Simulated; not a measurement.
# Mg3Rh: candidate structures

Aim: relax 2 candidate structures of Mg3Rh by the same steps and rank them by energy.

Program: an electronic-structure code. Level of theory: DFT PBE, scalar-relativistic, plane waves, PAW. These are calculated values, not measurements.

## (1) The system as given

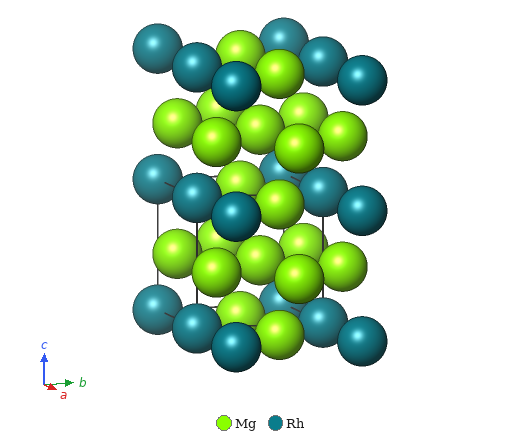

The starting structure, seen slightly off an axis (magnesium green, rhodium blue). 2×1×2 cells are drawn. Atoms on the faces are drawn again on the opposite ones.

As a file:

```
CELL_PARAMETERS angstrom
4.06624 0.00000 0.00000
0.00000 4.06624 0.00000
0.00000 0.00000 4.06624
ATOMIC_POSITIONS crystal
Mg 0.00000 0.50000 0.50000
Mg 0.50000 0.00000 0.50000
Mg 0.50000 0.50000 0.00000
Rh 0.00000 0.00000 0.00000
```

This is candidate A: Cu3Au (L1_2) type (Pm-3m, No. 221).

## (2) A first look at the start (candidate A)

File input.yaml:

```yaml
crystal:
  lattice:
    - [4.066237754, 0.0, 0.0]
    - [0.0, 4.066237754, 0.0]
    - [0.0, 0.0, 4.066237754]
  atoms:
    - { symbol: Mg, position: [0.0, 0.5, 0.5] }
    - { symbol: Mg, position: [0.5, 0.0, 0.5] }
    - { symbol: Mg, position: [0.5, 0.5, 0.0] }
    - { symbol: Rh, position: [0.0, 0.0, 0.0] }
basis:
  ecutwfc: 420
kpoints:
  mp_grid: { grid: [4, 4, 4] }
hamiltonian:
  xc: pbe
scf:
  occupations: { method: gaussian, width: 0.1 }
  lower_state_search: "off"
output:
  forces: true
  stress: true
  eigenvalues: true
```

On the command line:

```sh
dft run input.yaml --threads 1 --pin off --max-ram 2560MiB --backend cpu --events-out ev --progress --plain --runs-dir out
```

Standard output (excerpt; [...] marks lines left out):

```text
[...]
SCF converged after 6 iterations
Free energy (F): -12175.287444 eV
[...]
E sigma→0 (E₀):  -12175.285385 eV
Entropy (-TS):   -0.004119 eV (-1.030 meV/atom)
Fermi energy:    10.435250 eV
[...]
--- Forces (eV/Å), atoms counted from 1 ---
  atom   1  Mg     0.00000000     0.00000000     0.00000000
  atom   2  Mg     0.00000000    -0.00000000    -0.00000000
  atom   3  Mg     0.00000000     0.00000000    -0.00000000
  atom   4  Rh    -0.00000000     0.00000000    -0.00000000
[...]
--- Stress (GPa, compression-positive) ---
        4.275372      -0.000000       0.000000
        0.000000       4.275372       0.000000
        0.000000      -0.000000       4.275372
  P = ⅓ Tr σ = 4.2754 GPa (42.754 kbar)
--- Band table (eV; the first three rows and the last of 10) ---
[...]
```

Wall time 0.9 s (1 thread of AMD EPYC 7B13 (Zen 3), shared host); peak memory 0.36 GiB.

The probe gives pressure 4.3 GPa, largest force 0.00 eV/Å, gap on this mesh none (metal). With stress or forces this large, a rough relaxation on a coarse mesh goes ahead of the careful one.

## (3) A loose first relaxation (candidate A)

Edit input.yaml of step 2 so:

```diff
@@ -23 +23,6 @@
   eigenvalues: true
+relax:
+  adjacent_minimum: "off"
+  f_tol: 0.04
+  max_steps: 70
+  cell: { stress_tol: 0.4 }
```

On the command line:

```sh
dft run input.yaml --threads 1 --pin off --max-ram 2560MiB --backend cpu --events-out ev --progress --plain --runs-dir out
```

Standard output:

```text
Warning: RAYON_NUM_THREADS=1 ignored (pool sized by the plan → 1); use --threads N
Engine: dft, x86_64-unknown-linux-gnu
Pseudopotentials: kind: paw
Pseudopotential: Mg, paw, valence charge 10, recommended cutoff 420 eV (normal), Mg.paw
Pseudopotential: Rh, paw, valence charge 17, recommended cutoff 420 eV (normal), Rh.paw
Functional definition: PBE
  parameter kappa = 0.804
  parameter beta = 0.06672455060314922
  exchange = pbe_x(kappa = kappa, mu = beta*pi^2/3)
  correlation = pbe_c(beta = beta)
Crystal: 4 atoms, lattice volume = 67.232 Å³
Basis set: ecut = 420 eV, 1357 PW (Γ), exchange–correlation on 60×60×60 points (8 copies of the dense FFT grid, shifted against one another)
Bands: 29, of which v1, the nominal top of the filled ones, is band 24 counted from 1 (23 counted from 0)
Symmetry: 48 space group operations
Space group: Pm-3m (ITA 221), of the structure as read, at distance tolerance 4.1e-5 Å
k-points: 10 of 64
Non-local potential: Mg, projectors of the file, l = 0: 3, l = 1: 2, l = 2: 1
Non-local potential: Rh, projectors of the file, l = 0: 3, l = 1: 2, l = 2: 2, l = 3: 1
PAW form: soft (Blöchl's): semilocal exchange-correlation on the pseudo side does not see the compensation charge
PAW one-centre angular grid: Mg, 110 points (default); XC on 64 Gauss nodes
PAW one-centre angular grid: Rh, 590 points (default); XC on 64 Gauss nodes
Initial density: superposition of atomic densities (neutral atoms: chi_scale 0, normalization atom), corrected by the library's trained network
Initial wavefunctions: pseudopotential atomic-orbital guess
Functional: x = pbe(κ = 0.804, μ = 0.2195149727645171), c = pbe(β = 0.06672455060314922)
SCF iter   1: F=—  HF=-12175.287432 eV  |F-HF|=—  |Δ(HF+E_count)|=         —  Δρ=6.74e-3  dr2=1.44e-2  ethr=1.77e-3  ⟨swp⟩=5.7  Hψ=1109  notcnv=0
preconditioner: auto → Resta (q_TF=auto, 2.570 Å⁻¹)  ε∞=9.1  [insulator: Δε(μ)=0.281 eV  Ē_g=6.181 eV  σ=0.100 eV  W_gap=0.91  n_scr=18 (ndim 8)  ℏωp=17.5 eV  f_vac=0.000  D(μ)=0.84/eV (n_scr^D=0)  ε∞_Penn≈9.1]
SCF iter   2: F=—  HF=-12175.287850 eV  |F-HF|=—  |Δ(HF+E_count)|=   4.18e-4  Δρ=3.28e-3  dr2=2.47e-3  ethr=3.07e-5  ⟨swp⟩=2.0  Hψ=423  notcnv=0
SCF iter   3: F=—  HF=-12175.287556 eV  |F-HF|=—  |Δ(HF+E_count)|=   2.94e-4  Δρ=4.49e-4  dr2=5.02e-5  ethr=5.25e-6  ⟨swp⟩=1.9  Hψ=319  notcnv=0
SCF iter   4: F=—  HF=-12175.287444 eV  |F-HF|=—  |Δ(HF+E_count)|=   1.12e-4  Δρ=6.92e-5  dr2=2.93e-6  ethr=1.07e-7  ⟨swp⟩=1.8  Hψ=299  notcnv=0
iter 5 did not close the SCF: its close was put off for the readings that it lacked (scf_convergence_deferred on its scf_iter line)
SCF iter   5: F=-12175.287444 eV  HF=-12175.287444 eV  |F-HF|=3.24e-8  |Δ(HF+E_count)|=   2.90e-7  Δρ=1.29e-5  dr2=8.38e-8  ethr=6.24e-9  ⟨swp⟩=1.4  Hψ=335  notcnv=0
SCF iter   6: F=-12175.287444 eV  HF=-12175.287444 eV  |F-HF|=4.86e-9  |Δ(HF+E_count)|=   1.78e-8  Δρ=2.91e-6  dr2=6.15e-9  ethr=1.78e-10  ⟨swp⟩=4.4  Hψ=1206  notcnv=0
SCF 1 converged in 6 iterations: F = -12175.287444 eV  dr2 = 6.15e-9
relax step   1: F+E_penalty+E_count = -12175.28744396 eV  Δ(F+E_penalty+E_count) = +0.000e0 eV  max|allowed force component| = 2.271e-28 eV/Å  Δτ_max = 0.0000 Å  P = +4.275 GPa  Ω = 67.232 Å³  (6 SCF iters, dr2 threshold 1.00e-7 eV, accepted)
Crystal: 4 atoms, lattice volume = 72.461 Å³
Basis set: ecut = 420 eV, 1365 PW (Γ), exchange–correlation on 60×60×60 points (8 copies of the dense FFT grid, shifted against one another)
Initial density: handed on by an earlier stage of this run
Initial wavefunctions: those handed on with the density
iter 1 solved again at ethr=5.48e-4 eV; its pass at ethr=3.10e-3 eV (dr2=2.58e-1 eV) is discarded
SCF iter   1: F=—  HF=-12175.363248 eV  |F-HF|=—  |Δ(HF+E_count)|=         —  Δρ=1.37e-2  dr2=2.60e-1  ethr=5.48e-4  ⟨swp⟩=1.0  Hψ=1387  notcnv=0
preconditioner: auto → Resta (q_TF=auto, 2.538 Å⁻¹)  ε∞=9.1  [insulator: Δε(μ)=0.454 eV  Ē_g=5.934 eV  σ=0.100 eV  W_gap=0.93  n_scr=18 (ndim 8)  ℏωp=16.9 eV  f_vac=0.000  D(μ)=0.90/eV (n_scr^D=0)  ε∞_Penn≈9.1]
SCF iter   2: F=—  HF=-12175.333441 eV  |F-HF|=—  |Δ(HF+E_count)|=   2.98e-2  Δρ=5.07e-3  dr2=4.23e-2  ethr=5.48e-4  ⟨swp⟩=1.9  Hψ=318  notcnv=0
SCF iter   3: F=—  HF=-12175.328118 eV  |F-HF|=—  |Δ(HF+E_count)|=   5.32e-3  Δρ=9.32e-4  dr2=7.88e-4  ethr=9.00e-5  ⟨swp⟩=1.8  Hψ=318  notcnv=0
SCF iter   4: F=—  HF=-12175.327960 eV  |F-HF|=—  |Δ(HF+E_count)|=   1.57e-4  Δρ=1.95e-4  dr2=5.40e-5  ethr=1.68e-6  ⟨swp⟩=2.0  Hψ=532  notcnv=0
SCF iter   5: F=—  HF=-12175.327846 eV  |F-HF|=—  |Δ(HF+E_count)|=   1.14e-4  Δρ=4.92e-5  dr2=1.50e-6  ethr=1.15e-7  ⟨swp⟩=1.9  Hψ=337  notcnv=0
SCF iter   6: F=—  HF=-12175.327846 eV  |F-HF|=—  |Δ(HF+E_count)|=   5.51e-7  Δρ=1.99e-5  dr2=4.13e-7  ethr=8.51e-10  ⟨swp⟩=6.3  Hψ=1213  notcnv=0
SCF iter   7: F=-12175.327846 eV  HF=-12175.327846 eV  |F-HF|=2.04e-10  |Δ(HF+E_count)|=   3.95e-8  Δρ=2.66e-6  dr2=2.39e-9  ethr=8.51e-10  ⟨swp⟩=3.9  Hψ=825  notcnv=0
SCF 2 converged in 7 iterations: F = -12175.327846 eV  dr2 = 2.39e-9
relax step   2: F+E_penalty+E_count = -12175.32784563 eV  Δ(F+E_penalty+E_count) = -4.040e-2 eV  max|allowed force component| = 6.262e-30 eV/Å  Δτ_max = 0.0000 Å  P = -1.400 GPa  Ω = 72.461 Å³  energy of the carried Pulay correction = -6.758e-4 eV  (7 SCF iters, dr2 threshold 4.00e-7 eV, accepted)
Crystal: 4 atoms, lattice volume = 71.097 Å³
iter 1 solved again at ethr=3.65e-5 eV; its pass at ethr=3.10e-3 eV (dr2=1.71e-2 eV) is discarded
SCF iter   1: F=—  HF=-12175.336826 eV  |F-HF|=—  |Δ(HF+E_count)|=         —  Δρ=3.44e-3  dr2=1.59e-2  ethr=3.65e-5  ⟨swp⟩=1.0  Hψ=1345  notcnv=0
preconditioner: auto → Resta (q_TF=auto, 2.546 Å⁻¹)  ε∞=9.4  [insulator: Δε(μ)=0.280 eV  Ē_g=5.898 eV  σ=0.100 eV  W_gap=0.91  n_scr=18 (ndim 8)  ℏωp=17.1 eV  f_vac=0.000  D(μ)=0.84/eV (n_scr^D=0)  ε∞_Penn≈9.4]
SCF iter   2: F=—  HF=-12175.335037 eV  |F-HF|=—  |Δ(HF+E_count)|=   1.79e-3  Δρ=1.35e-3  dr2=2.87e-3  ethr=3.39e-5  ⟨swp⟩=1.1  Hψ=291  notcnv=0
SCF iter   3: F=—  HF=-12175.334698 eV  |F-HF|=—  |Δ(HF+E_count)|=   3.40e-4  Δρ=2.38e-4  dr2=4.34e-5  ethr=6.10e-6  ⟨swp⟩=1.8  Hψ=320  notcnv=0
SCF iter   4: F=—  HF=-12175.334573 eV  |F-HF|=—  |Δ(HF+E_count)|=   1.25e-4  Δρ=6.87e-5  dr2=5.47e-6  ethr=9.24e-8  ⟨swp⟩=2.0  Hψ=486  notcnv=0
iter 5 did not close the SCF: its close was put off for the readings that it lacked (scf_convergence_deferred on its scf_iter line)
SCF iter   5: F=-12175.334572 eV  HF=-12175.334572 eV  |F-HF|=8.46e-8  |Δ(HF+E_count)|=   6.53e-7  Δρ=1.33e-5  dr2=1.27e-7  ethr=1.16e-8  ⟨swp⟩=2.0  Hψ=324  notcnv=0
SCF iter   6: F=-12175.334572 eV  HF=-12175.334572 eV  |F-HF|=3.29e-8  |Δ(HF+E_count)|=   3.95e-8  Δρ=6.74e-6  dr2=4.30e-8  ethr=2.71e-10  ⟨swp⟩=2.4  Hψ=1005  notcnv=0
SCF 3 converged in 6 iterations: F = -12175.334572 eV  dr2 = 4.30e-8
relax step   3: F+E_penalty+E_count = -12175.33457230 eV  Δ(F+E_penalty+E_count) = -6.727e-3 eV  max|allowed force component| = 1.687e-29 eV/Å  Δτ_max = 0.0000 Å  P = -0.120 GPa  Ω = 71.097 Å³  energy of the carried Pulay correction = -5.044e-4 eV  (6 SCF iters, dr2 threshold 4.00e-7 eV, accepted)
Initial wavefunctions: pseudopotential atomic-orbital guess (no wavefunctions were taken with the density)
iter 1 solved again at ethr=4.79e-8 eV; its pass at ethr=3.10e-3 eV (dr2=2.25e-5 eV) is discarded
SCF iter   1: F=—  HF=-12175.334701 eV  |F-HF|=—  |Δ(HF+E_count)|=         —  Δρ=4.24e-4  dr2=3.11e-6  ethr=4.79e-8  ⟨swp⟩=3.2  Hψ=1809  notcnv=0
preconditioner: auto → Resta (q_TF=auto, 2.546 Å⁻¹)  ε∞=9.3  [insulator: Δε(μ)=0.313 eV  Ē_g=5.922 eV  σ=0.100 eV  W_gap=0.92  n_scr=18 (ndim 8)  ℏωp=17.1 eV  f_vac=0.000  D(μ)=0.82/eV (n_scr^D=0)  ε∞_Penn≈9.3]
SCF iter   2: F=—  HF=-12175.334923 eV  |F-HF|=—  |Δ(HF+E_count)|=   2.22e-4  Δρ=2.15e-4  dr2=7.88e-7  ethr=6.61e-9  ⟨swp⟩=1.3  Hψ=317  notcnv=0
SCF iter   3: F=—  HF=-12175.335038 eV  |F-HF|=—  |Δ(HF+E_count)|=   1.15e-4  Δρ=5.79e-6  dr2=7.00e-9  ethr=1.68e-9  ⟨swp⟩=2.0  Hψ=482  notcnv=0
iter 4 did not close the SCF: its close was put off for the readings that it lacked (scf_convergence_deferred on its scf_iter line)
SCF iter   4: F=-12175.335038 eV  HF=-12175.335038 eV  |F-HF|=8.19e-11  |Δ(HF+E_count)|=   6.08e-8  Δρ=6.65e-7  dr2=4.25e-10  ethr=1.49e-11  ⟨swp⟩=2.0  Hψ=507  notcnv=0
iter 5 did not close the SCF: its close was put off for the readings that it lacked (scf_convergence_deferred on its scf_iter line)
SCF iter   5: F=-12175.335038 eV  HF=-12175.335038 eV  |F-HF|=5.64e-11  |Δ(HF+E_count)|=  1.11e-10  Δρ=2.68e-7  dr2=1.01e-10  ethr=1.00e-12  ⟨swp⟩=2.0  Hψ=508  notcnv=0
SCF iter   6: F=-12175.335038 eV  HF=-12175.335038 eV  |F-HF|=7.28e-12  |Δ(HF+E_count)|=    0.00e0  Δρ=4.46e-8  dr2=1.34e-12  ethr=1.00e-12  ⟨swp⟩=2.3  Hψ=747  notcnv=0
SCF 4 converged in 6 iterations: F = -12175.335038 eV  dr2 = 1.34e-12
relax step   4: F+E_penalty+E_count = -12175.33503834 eV  Δ(F+E_penalty+E_count) = -4.660e-4 eV  max|allowed force component| = 2.104e-29 eV/Å  Δτ_max = 0.0000 Å  P = -0.123 GPa  Ω = 71.097 Å³  stress off target by 1.23e-1 GPa  SCF on the basis re-selected at this cell (its energy is not comparable with the rows above)  (6 SCF iters)
basis re-selected at this cell: Δ(F+E_penalty+E_count) = -4.660e-4 eV, ΔP = -0.003 GPa vs the last step (what re-selecting the basis moved, of the pressure what is left beyond the Pulay correction that the steps carried, after the strain that the cell walked since its last selection, with what the two solves' SCF thresholds leave and, on support functions, any second-order correction that the steps lacked; it is no measure of the basis error at this ecutwfc). This SCF's stress stands 1.23e-1 GPa from its target on what of the cell is left free (relax.cell.stress_tol is 4.00e-1 GPa) and its largest allowed force component is 2.10e-29 eV/Å (relax.f_tol is 4.00e-2 eV/Å): within both
SCF converged after 6 iterations
Free energy (F): -12175.335038 eV
Harris-Foulkes:  -12175.335038 eV  (|F-HF|=7.28e-12)
Internal energy: -12175.330929 eV  (E = F + TS)
E sigma→0 (E₀):  -12175.332984 eV
Entropy (-TS):   -0.004110 eV (-1.027 meV/atom)
Fermi energy:    9.722872 eV
--- Per-component energies (eV) ---
  E_band       = -1218.317417
  E_kinetic    = 802.186712
  E_local      = -6688.785120  (includes V_loc(G=0)·N_el)
  E_nonlocal   = 644.011032
  E_hartree    = 2385.007081
  E_xc         = -308.869323
  E_vxc        = -390.701229  (∫ρ·V_xc dr)
  E_paw        = -4464.392107  (= ΣΔE_a)
  E_vpaw       = -355.043860  (= ΣTr[D̂ρ^β])
  E_aug_tail   = 0.000875  (compensation charges beyond the density's cutoff)
  E_ewald      = -4544.490080
  E_smearing   = -0.004110  (= −TS)
  E_closure    = -0.000000  (closes the sum)
  Σ components = -12175.335038   (vs F -12175.335038, Δ=0.00e0)
--- Forces (eV/Å), atoms counted from 1 ---
  atom   1  Mg     0.00000000     0.00000000    -0.00000000
  atom   2  Mg    -0.00000000    -0.00000000    -0.00000000
  atom   3  Mg     0.00000000    -0.00000000    -0.00000000
  atom   4  Rh     0.00000000    -0.00000000    -0.00000000
  max |Σ_I F_I| component: 8.41e-30 eV/Å
--- Stress (GPa, compression-positive) ---
       -0.122685      -0.000000       0.000000
       -0.000000      -0.122685      -0.000000
        0.000000      -0.000000      -0.122685
  P = ⅓ Tr σ = -0.1227 GPa (-1.227 kbar)
--- Band table (eV; the first three rows and the last of 10) ---
  k-point 0: bands = ["-67.7795", "-65.7173", "-65.7075", "-65.7075", "-35.7017", "-35.7017", "-35.7017", "-32.5179", "-32.5179", "-32.5179", "-32.4400", "-32.4400", "-32.4400", "-32.4367", "-32.4367", "-32.4367", "2.3645", "7.2216", "7.2216", "8.2615", "8.2615", "8.2615", "10.4631", "10.4631", "10.4631", "11.3981", "14.6976", "14.6976", "18.6296"]
  k-point 1: bands = ["-67.7794", "-65.7161", "-65.7087", "-65.7075", "-35.7025", "-35.7015", "-35.7015", "-32.5153", "-32.5153", "-32.5132", "-32.4427", "-32.4416", "-32.4416", "-32.4404", "-32.4380", "-32.4380", "2.9358", "6.6778", "7.3260", "7.9515", "7.9515", "8.2962", "8.7843", "11.2885", "11.2885", "12.5243", "14.8633", "15.8546", "15.8546"]
  k-point 2: bands = ["-67.7794", "-65.7141", "-65.7108", "-65.7075", "-35.7033", "-35.7012", "-35.7012", "-32.5126", "-32.5126", "-32.5077", "-32.4496", "-32.4439", "-32.4439", "-32.4407", "-32.4387", "-32.4387", "4.5034", "4.6145", "7.4358", "7.7244", "7.7244", "8.3316", "8.7860", "12.5610", "12.7608", "12.7608", "13.6684", "13.6684", "15.2713"]
  k-point 9: bands = ["-67.7793", "-65.7107", "-65.7107", "-65.7107", "-35.7040", "-35.7040", "-35.7040", "-32.5561", "-32.4832", "-32.4832", "-32.4674", "-32.4674", "-32.4674", "-32.4211", "-32.4211", "-32.4211", "6.6988", "6.6988", "6.6988", "7.8147", "8.7528", "8.7528", "8.9012", "8.9012", "8.9012", "10.0437", "11.9588", "11.9588", "11.9588"]
--- Relaxed structure (3 steps of the walk, 3 accepted, 1 SCFs on fresh bases) ---
  F+E_penalty+E_count = -12175.33503834 eV   max|allowed force component| = 2.104e-29 eV/Å   (the final SCF, on the basis selected at the relaxed cell)
  cell:  # Å, volume = 71.0971 Å³
    - [4.142704341763831, 4.493836536903551e-34, 0.0]
    - [4.493836536903551e-34, 4.142704341763831, 6.419766481290786e-35]
    - [-3.851859888774472e-34, 6.419766481290786e-35, 4.142704341763831]
  atoms:
    - { symbol: Mg, position: [-1.7998292848153045e-33, 0.5, 0.5] }
    - { symbol: Mg, position: [0.5, -3.1575952365098484e-35, 0.5] }
    - { symbol: Mg, position: [0.5, 0.5, 6.315190473036207e-35] }
    - { symbol: Rh, position: [5.999430949383725e-34, -4.104873807474434e-34, -1.8945571419111502e-34] }
```

Run time: 4.1 s. Hardware: 1 thread of AMD EPYC 7B13 (Zen 3), shared host; peak memory 0.38 GiB.

The steps of the relaxation:

| step | E - E(step 1) (eV/cell) | largest force component (eV/Å) | pressure (GPa) | volume (Å³) |
| --- | --- | --- | --- | --- |
| 1 | 0.0000 | 0.0000 | 4.28 | 67.23 |
| 2 | -0.0404 | 0.0000 | -1.40 | 72.46 |
| 3 | -0.0471 | 0.0000 | -0.12 | 71.10 |
| 4 | -0.0476 | 0.0000 | -0.12 | 71.10 |

Step 1 is the start. Step 4 repeats the geometry before it on a plane-wave basis chosen anew for that cell, so its energy need not be comparable with the rows above.

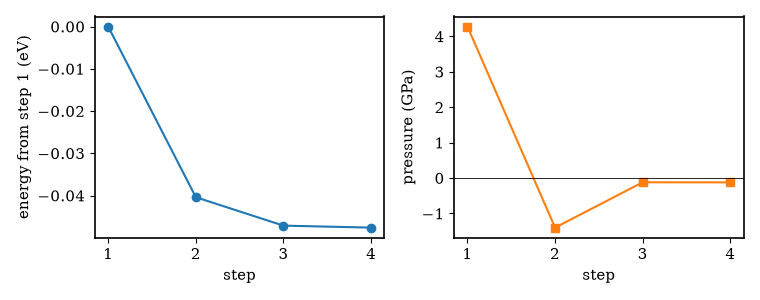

Energy and pressure along the relaxation.

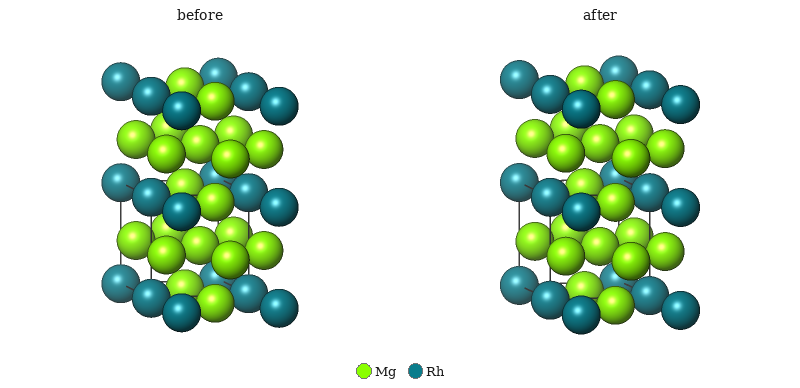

Before and after, at one scale. The change is too small to see at this scale.

|  | before | after | change |
| --- | --- | --- | --- |
| a (Å) | 4.066 | 4.143 | +1.9 % |
| b (Å) | 4.066 | 4.143 | +1.9 % |
| c (Å) | 4.066 | 4.143 | +1.9 % |
| volume (Å³/atom) | 16.81 | 17.77 | +5.7 % |
| shortest distance (Å) | 2.875 | 2.929 | +1.9 % |
| space group (0.01 Å) | Pm-3m | Pm-3m | same |

The run keeps the 48 symmetry operations of the start, so it could not have lowered the symmetry.

## (4) Relaxing cell and atoms (candidate A)

File input.yaml:

```yaml
crystal:
  lattice:
    - [4.1427043418, 0.0, 0.0]
    - [0.0, 4.1427043418, 0.0]
    - [0.0, 0.0, 4.1427043418]
  atoms:
    - { symbol: Mg, position: [0.0, 0.5, 0.5] }
    - { symbol: Mg, position: [0.5, 0.0, 0.5] }
    - { symbol: Mg, position: [0.5, 0.5, 0.0] }
    - { symbol: Rh, position: [0.0, 0.0, 0.0] }
basis:
  ecutwfc: 420
kpoints:
  mp_grid: { grid: [12, 12, 12] }
hamiltonian:
  xc: pbe
scf:
  occupations: { method: gaussian, width: 0.1 }
output:
  forces: true
  stress: true
  eigenvalues: true
relax:
  adjacent_minimum: "off"
  f_tol: 0.01
  max_steps: 80
  cell: { stress_tol: 0.05 }
```

On the command line:

```sh
dft run input.yaml --threads 1 --pin off --max-ram 2560MiB --backend cpu --events-out ev --progress --plain --runs-dir out
```

Standard output (excerpt; [...] marks lines left out):

```text
Warning: RAYON_NUM_THREADS=1 ignored (pool sized by the plan → 1); use --threads N
[...]
Pseudopotentials: kind: paw
Pseudopotential: Mg, paw, valence charge 10, recommended cutoff 420 eV (normal), Mg.paw
Pseudopotential: Rh, paw, valence charge 17, recommended cutoff 420 eV (normal), Rh.paw
Functional definition: PBE
[...]
Crystal: 4 atoms, lattice volume = 71.097 Å³
[...]
  cell:  # Å, volume = 70.9579 Å³
    - [4.139998576901015, -6.419766481290786e-35, 0.0]
    - [-3.209883240645393e-35, 4.139998576901015, 0.0]
    - [3.209883240645393e-35, 0.0, 4.139998576901015]
  atoms:
    - { symbol: Mg, position: [4.6489678854330726e-35, 0.5, 0.5] }
    - { symbol: Mg, position: [0.5, 8.716814785187013e-36, 0.5] }
    - { symbol: Mg, position: [0.5, 0.5, 0.0] }
    - { symbol: Rh, position: [-2.3244839427165366e-35, 9.685349761318901e-37, -7.748279809055122e-36] }
```

Run time: 18 s. Hardware: 1 thread of AMD EPYC 7B13 (Zen 3), shared host; peak memory 0.48 GiB.

Step by step:

| step | E - E(step 1) (eV/cell) | largest force component (eV/Å) | pressure (GPa) | volume (Å³) |
| --- | --- | --- | --- | --- |
| 1 | 0.0000 | 0.0000 | -0.09 | 71.10 |
| 2 | 0.0000 | 0.0000 | 0.05 | 70.96 |
| 3 | 0.0000 | 0.0000 | 0.05 | 70.96 |

Step 1 is the start. Step 3 repeats the geometry before it on a plane-wave basis chosen anew for that cell, so its energy need not be comparable with the rows above.

|  | before | after | change |
| --- | --- | --- | --- |
| a (Å) | 4.143 | 4.140 | -0.1 % |
| b (Å) | 4.143 | 4.140 | -0.1 % |
| c (Å) | 4.143 | 4.140 | -0.1 % |
| volume (Å³/atom) | 17.77 | 17.74 | -0.2 % |
| shortest distance (Å) | 2.929 | 2.927 | -0.1 % |
| space group (0.01 Å) | Pm-3m | Pm-3m | same |

Forces and stress were held to the start's 48 operations: a distortion of lower symmetry was not tested.

[end of part 1 of 4]
